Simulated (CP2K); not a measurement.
**PM3 run of C2H8AlAs (SMILES [CH3][Al]([CH3])[AsH2])**

What is the energy difference between two shapes of C2H8AlAs at PM3? 

Program for the calculation: CP2K 2026.2.

## Step 1: The molecule

The species is C2H8AlAs (12 atoms), meant as a singlet with charge 0. As SMILES, `[CH3][Al]([CH3])[AsH2]`. Geometry: a GFN2-xTB relaxation, a rough one for these elements and not checked as a minimum.

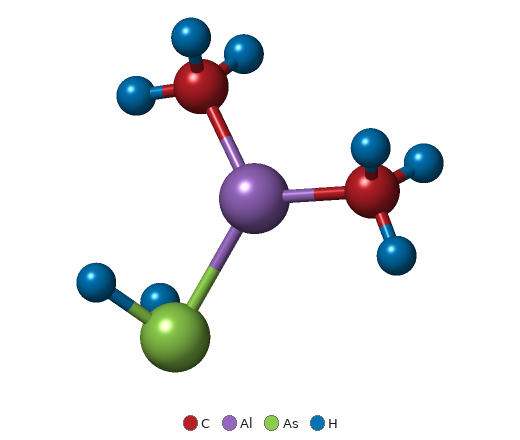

Viewed from a chosen angle; carbon red, aluminium purple, arsenic green, hydrogen blue.

## Step 2: Energy and forces at PM3

Contents of molecule.xyz:

```xyz
12

C     -0.455920     1.944420    -0.534600
Al    -0.221840    -0.010400    -0.200800
C      1.175130    -0.574340     1.112140
As    -1.553660    -1.700410    -1.320840
H     -1.251340     2.159460    -1.260870
H     -0.709430     2.498430     0.376550
H      0.454440     2.415020    -0.923660
H      1.248570    -1.661520     1.242580
H      0.995140    -0.151440     2.108110
H      2.173720    -0.226230     0.820590
H     -0.214630    -2.392220    -1.488140
H     -1.640190    -2.300780     0.068950
```

Contents of gas.inp:

```
&GLOBAL
  PROJECT gas
  RUN_TYPE ENERGY_FORCE
  PRINT_LEVEL MEDIUM
&END GLOBAL

&FORCE_EVAL
  METHOD QUICKSTEP
  &DFT
    &QS
      METHOD PM3
      EPS_DEFAULT 1.0E-10
      &SE
        &COULOMB
          CUTOFF [angstrom] 50
          RC_RANGE [angstrom] 0
        &END COULOMB
        &EXCHANGE
          CUTOFF [angstrom] 50
          RC_RANGE [angstrom] 0
        &END EXCHANGE
      &END SE
    &END QS
    &POISSON
      PERIODIC NONE
      POISSON_SOLVER ANALYTIC
    &END POISSON
    ! self-consistent field
    &SCF
      SCF_GUESS ATOMIC
      EPS_SCF 1.0E-07
      MAX_SCF 80
      ADDED_MOS 8
      &DIAGONALIZATION
        ALGORITHM STANDARD
      &END DIAGONALIZATION
      &MIXING
        METHOD DIRECT_P_MIXING
        ALPHA 0.4
      &END MIXING
    &END SCF
    &PRINT
      &MOMENTS
        PERIODIC F
        REFERENCE COM
        MAX_MOMENT 1
      &END MOMENTS
      &MO ON
        ENERGIES T
        OCCUPATION_NUMBERS T
        NDIGITS 6
        &EACH
          QS_SCF 0
        &END EACH
        ADD_LAST NUMERIC
      &END MO
      &HIRSHFELD OFF
      &END HIRSHFELD
    &END PRINT
  &END DFT
  ! structure
  &SUBSYS
    ! box in angstrom
    &CELL
      ABC 15.8 16.9 15.6
      PERIODIC NONE
    &END CELL
    &TOPOLOGY
      COORD_FILE_NAME molecule.xyz
      COORD_FILE_FORMAT XYZ
      &CENTER_COORDINATES
      &END CENTER_COORDINATES
    &END TOPOLOGY
  &END SUBSYS
  ! extra output
  &PRINT
    &FORCES ON
    &END FORCES
  &END PRINT
&END FORCE_EVAL
```

Run with:

```console
$ OMP_NUM_THREADS=1 cp2k.psmp -i gas.inp > gas.out 2>&1
```

The log of the run:

```text
CP2K| version string:                                       CP2K version 2026.2
[...]
 GLOBAL| Method name                                                        CP2K
[...]
 GLOBAL| Run type                                                   ENERGY_FORCE
[...]
                             - Atoms:                                         12
[...]
                             - Spherical basis functions:                     24
[...]
 Number of electrons:                                                         24
[...]
     1 P_Mix/Diag. 0.40E+00    0.0     0.87687100       -13.8340669175 -1.38E+01
[...]
    28 DIIS/Diag.  0.93E-07    0.0     0.00000010       -19.6587373266 -1.14E-13
  *** SCF run converged in    28 steps ***
  Core-core repulsion energy [eV]:                           1182.62384310030166
  Core Hamiltonian energy [eV]:                              -774.17706927175470
  Two-electron integral energy [eV]:                        -1886.77644271421445
  Electronic energy [eV]:                                   -1717.56529062886193
  Total energy [eV]:                                         -534.94144752856027
  Atomic reference energy [eV]:                               536.02184927424457
  Heat of formation [kcal/mol]:                                24.91465810800219
[...]
 SE_DIPOLE| Moment [Debye]         -0.84966488      -0.64333961      -0.73986917
 SE_DIPOLE| Derivative [a.u.]       0.00000000       0.00000000       0.00000000
 ENERGY| Total FORCE_EVAL ( QS ) energy [hartree]            -19.658737326571913
 FORCES| Atomic forces [hartree/bohr]
 FORCES|   Atom     x               y               z               |f|
 FORCES|      1 -2.21210334E-03 -1.15051979E-02 -1.25489937E-03   1.17829432E-02
 FORCES|      2  1.69482623E-02  1.67667365E-02  1.44205871E-02   2.78625265E-02
 FORCES|      3 -7.83509546E-03  4.87611608E-04 -7.26443823E-03   1.06957257E-02
 FORCES|      4 -1.69194970E-03  4.51737833E-03 -1.80662028E-03   5.15104626E-03
 FORCES|      5  4.39517248E-03 -5.21579234E-03  4.29255930E-03   8.05903817E-03
 FORCES|      6  1.02600690E-03 -7.60270638E-03  1.38596777E-04   7.67287713E-03
 FORCES|      7 -2.13596144E-04 -7.50924216E-03  1.54677222E-03   7.66986606E-03
 FORCES|      8 -3.70601778E-03  6.37410498E-03 -3.76317244E-03   8.27799788E-03
 FORCES|      9 -4.57068208E-03  9.41450984E-04 -5.88800925E-03   7.51306313E-03
 FORCES|     10 -6.21967911E-03  1.02287075E-03 -4.06616482E-03   7.50095788E-03
 FORCES|     11  5.61945339E-03  6.40761399E-04 -2.08499392E-03   6.02793756E-03
 FORCES|     12 -1.53977150E-03  1.08202418E-03  5.72978295E-03   6.03092740E-03
 FORCES| Sum     4.30211422E-16 -3.60822483E-16 -1.78676518E-16
[...]
```

Run time: 0.28 s. Hardware: 1 thread of Arm Neoverse V1, shared host.

## Step 3: The distorted shape, same level

Contents of molecule.xyz:

```xyz
12

C     -0.555372     1.992188    -0.557398
Al    -0.207552     0.000430    -0.157969
C      1.322418    -0.655623     1.016755
As    -1.573261    -1.703498    -1.310138
H     -1.294557     2.161903    -1.288207
H     -0.821903     2.533369     0.445050
H      0.462560     2.441229    -0.956182
H      1.380323    -1.741191     1.089367
H      1.022892    -0.251374     2.034777
H      2.233754    -0.227547     0.797138
H     -0.206384    -2.444190    -1.598024
H     -1.649151    -2.316319     0.037186
```

Contents of run.inp:

```
&GLOBAL
  PROJECT run
  RUN_TYPE ENERGY_FORCE
  PRINT_LEVEL MEDIUM
&END
&FORCE_EVAL
  METHOD Quickstep
  &DFT
    # Quickstep
    &QS
      METHOD PM3
      EPS_DEFAULT 1.0E-10
      &SE
        &COULOMB
          CUTOFF [angstrom] 50
          RC_RANGE [angstrom] 0
        &END
        &EXCHANGE
          CUTOFF [angstrom] 50
          RC_RANGE [angstrom] 0
        &END
      &END
    &END
    # cluster boundary conditions
    &POISSON
      PERIODIC NONE
      POISSON_SOLVER ANALYTIC
    &END
    &SCF
      SCF_GUESS ATOMIC
      EPS_SCF 1.0E-07
      MAX_SCF 80
      ADDED_MOS 8
      &DIAGONALIZATION
        ALGORITHM STANDARD
      &END
      &MIXING
        METHOD DIRECT_P_MIXING
        ALPHA 0.4
      &END
    &END
    &PRINT
      &MOMENTS
        PERIODIC F
        REFERENCE COM
        MAX_MOMENT 1
      &END
      &MO ON
        ENERGIES T
        OCCUPATION_NUMBERS T
        NDIGITS 6
        &EACH
          QS_SCF 0
        &END
        ADD_LAST NUMERIC
      &END
      &HIRSHFELD OFF
      &END
    &END
  &END
  # atoms, cell and kinds
  &SUBSYS
    &CELL
      ABC 15.9 17 15.6
      PERIODIC NONE
    &END
    &TOPOLOGY
      COORD_FILE_NAME molecule.xyz
      COORD_FILE_FORMAT XYZ
      &CENTER_COORDINATES
      &END
    &END
  &END
  # extra output
  &PRINT
    &FORCES ON
    &END
  &END
&END
```

Run with:

```console
$ OMP_NUM_THREADS=1 cp2k.psmp run.inp > run.out
```

The log of the run:

```text
CP2K| version string:                                       CP2K version 2026.2
[...]
 GLOBAL| Method name                                                        CP2K
[...]
 GLOBAL| Run type                                                   ENERGY_FORCE
[...]
                             - Atoms:                                         12
[...]
                             - Spherical basis functions:                     24
[...]
 Number of electrons:                                                         24
[...]
     1 P_Mix/Diag. 0.40E+00    0.0     0.87016467       -13.8735469907 -1.39E+01
[...]
    44 DIIS/Diag.  0.60E-07    0.0     0.00000010       -19.6375334875 -2.84E-14
  *** SCF run converged in    44 steps ***
  Core-core repulsion energy [eV]:                           1167.03312245449524
  Core Hamiltonian energy [eV]:                              -772.74206297354567
  Two-electron integral energy [eV]:                        -1857.31104240989453
  Electronic energy [eV]:                                   -1701.39758417849293
  Total energy [eV]:                                         -534.36446172399781
  Atomic reference energy [eV]:                               536.02184927424457
  Heat of formation [kcal/mol]:                                38.22026790664377
[...]
 SE_DIPOLE| Moment [Debye]         -0.77793847      -0.75190293      -1.11996849
 SE_DIPOLE| Derivative [a.u.]       0.00000000       0.00000000       0.00000000
 ENERGY| Total FORCE_EVAL ( QS ) energy [hartree]            -19.637533487487413
 FORCES| Atomic forces [hartree/bohr]
 FORCES|   Atom     x               y               z               |f|
 FORCES|      1  5.30703783E-02  1.39975744E-03  4.12756654E-02   6.72465980E-02
 FORCES|      2  1.14117516E-02  1.10874128E-02 -2.10465129E-03   1.60495594E-02
 FORCES|      3 -6.77752365E-02  4.46882308E-03  1.93210271E-02   7.06169608E-02
 FORCES|      4  2.18641175E-02  6.50175956E-03 -1.25357920E-02   2.60280347E-02
 FORCES|      5 -1.38078997E-02  1.30260580E-03 -1.01313470E-02   1.71755369E-02
 FORCES|      6  1.07300819E-02 -2.23700399E-02 -3.96755330E-02   4.67942439E-02
 FORCES|      7 -4.13535161E-02 -1.97383528E-02  1.85786406E-02   4.94457455E-02
 FORCES|      8 -4.81285134E-04  5.07692006E-03 -2.95523961E-03   5.89408125E-03
 FORCES|      9  5.46192828E-03 -1.02215149E-02 -1.77027343E-02   2.11588948E-02
 FORCES|     10  3.59005524E-02  1.56616396E-02 -1.43646101E-02   4.17190441E-02
 FORCES|     11 -1.40524001E-02  1.16042864E-02  3.76356474E-03   1.86089718E-02
 FORCES|     12 -9.68472403E-04 -4.77329717E-03  1.65310095E-02   1.72335887E-02
 FORCES| Sum    -1.90819582E-16  3.60822483E-16 -4.16333634E-17
[...]
```

Run time: 0.3 s. Hardware: 1 thread of Arm Neoverse V1, shared host.

## Step 4: Summary of results

At PM3:

```
                                                  quantity          value
                                 first shape: total energy   -19.65874 Eh
                                first shape: dipole moment         1.30 D
                                  first shape: HOMO energy       -9.17 eV
                                  first shape: LUMO energy       -2.13 eV
                                first shape: HOMO–LUMO gap        7.05 eV
    first shape: heat of formation at this unrelaxed shape  24.9 kcal/mol
                     first shape: largest force on an atom     1.433 eV/Å
                             distorted shape: total energy   -19.63753 Eh
                            distorted shape: dipole moment         1.56 D
                              distorted shape: HOMO energy       -9.12 eV
                              distorted shape: LUMO energy       -2.22 eV
                            distorted shape: HOMO–LUMO gap        6.90 eV
distorted shape: heat of formation at this unrelaxed shape  38.2 kcal/mol
                 distorted shape: largest force on an atom     3.631 eV/Å
                    energy change with the atoms displaced       0.577 eV
```

What this shows: With the atoms displaced the energy rises by 0.58 eV (55.7 kJ/mol). The first shape isn't relaxed at this level, so the change isn't measured from a minimum. The largest force (first shape) is 1.43 eV/Å: the shape isn't a stationary point for this species at this level.
